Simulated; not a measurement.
# NbN/SiC/Mo: predicting the conductance of a thicker barrier

Set-up. Plane waves with PAW datasets, PBE. Interfaces are relaxed in a short slab (with D3(BJ) where the barrier is layered), set between ideal electrode layers that go on as semi-infinite leads, and the zero-bias conductance G at 300 K comes from T(E) on a typed mesh. The error is the largest of the program's estimates from energy step, mesh, the leads' potential steps and neutrality; its separate bound for narrow resonances between the energies solved isn't counted and can be far larger. The lower electrode is NbN (rock salt 001), the upper Mo (bcc 001) and the barrier SiC (zinc blende 001), on a net of side 3.111 Å; d is the distance between the electrodes' last planes.

The runs shown:

| planes in the barrier | d (Å) | G (S/m²) | error (%) | lead step (meV) |
| --- | --- | --- | --- | --- |
| 5 | 8.28 | 4.00e13 | 23 | 25 |
| 7 | 10.46 | 8.82e12 | 27 | 24 |

**Question.** A further run has 9 planes, d = 12.65 Å. Fit G ∝ exp(−βd) to the rows shown and predict its conductance.

Working: Through two points, β = ln(4.00e13 / 8.82e12) / (10.46 − 8.28) = 1.51 / 2.18 = 0.694 Å⁻¹. From the last point shown, G = 8.82e12 × exp(−0.694 × 2.19) = 1.93e12 S/m².

Check: The run gave 2.46e12 S/m², with an error estimate of 25 % and a lead step of 25 meV. The prediction is 0.786 times that, too low by 21 %. That lies within the runs' own error estimates, carried through the fit.

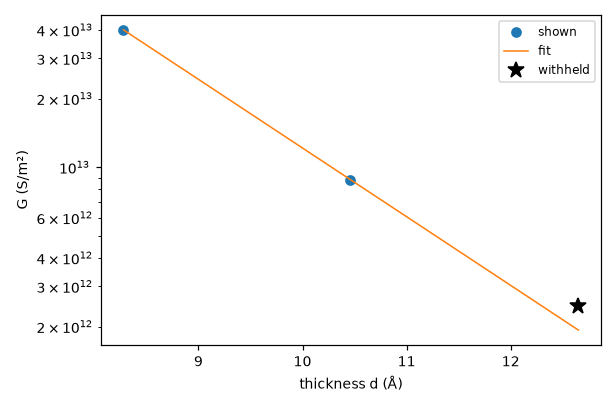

Fit and withheld run.

**Limits.** The interfaces are ideal, one cell wide, strained to a common net and relaxed from one registry with their symmetry kept. PBE's gaps are too small, so true decay constants are likely larger where the Fermi level lies deep in a gap. No spin-orbit coupling, phonons, disorder or image charges enter. The rows shown are chosen by tests on error estimates (under 100 to 120 %), lead steps (under 150 meV, though the program warns over 25), intact interfaces and, for fits, a steady trend in the rows shown; the data set holds 414 series of this kind, and not all pass.

Measured cost of this study's runs, whether or not they are used above (PBE, cutoff 420 eV), all on 4 threads of Arm Neoverse V1, shared host:

| run | formula | atoms | k-mesh | wall time |
| --- | --- | --- | --- | --- |
| cell relaxation | NbN | 4 | 12×12×7 | 6.9 s |
| cell relaxation | Mo | 2 | 12×12×10 | 6.6 s |
| relaxation of atoms | Nb4Si5Mo4C4N4 | 21 | 8×8×1 | 2.9 min |
| SCF and transmission | Nb12Si3Mo11C2N12 | 40 | 10×10×1 | 16 min |
| SCF and transmission | Nb12Si4Mo11C3N12 | 42 | 10×10×1 | 18 min |
| SCF and transmission | Nb12Si5Mo11C4N12 | 44 | 10×10×1 | 19 min |
